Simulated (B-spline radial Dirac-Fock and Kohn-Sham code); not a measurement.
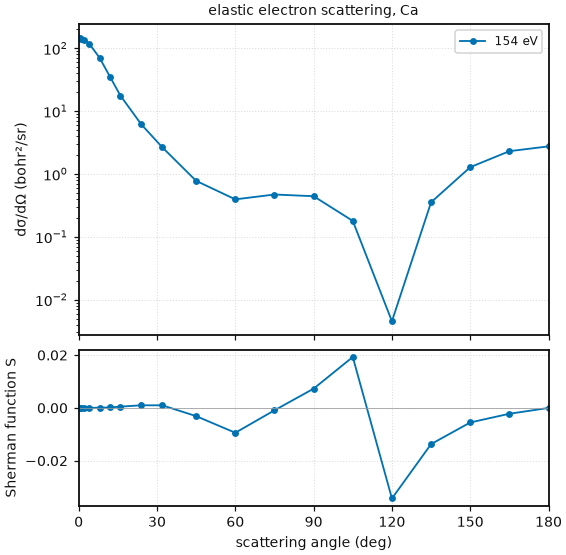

Figure. Differential cross section for elastic electron scattering and the Sherman function against angle at 154 eV, computed at the marked angles. It refers to neutral calcium. The calculation used Dirac partial waves in the static Dirac–Fock field with Furness–McCarthy exchange, no polarisation or absorption (a B-spline radial atomic code).

What can be read from it?

At 154 eV the cross section is 145 bohr²/sr at 0°, 0.44 at 90° and 2.8 at 180°, with minima near 60° and 120°; among the marked angles the Sherman function is largest in size at 120° (−0.034), though it can peak far more sharply between them at a deep minimum; the integral is 24.0 bohr². The model is rough under about 200 eV.
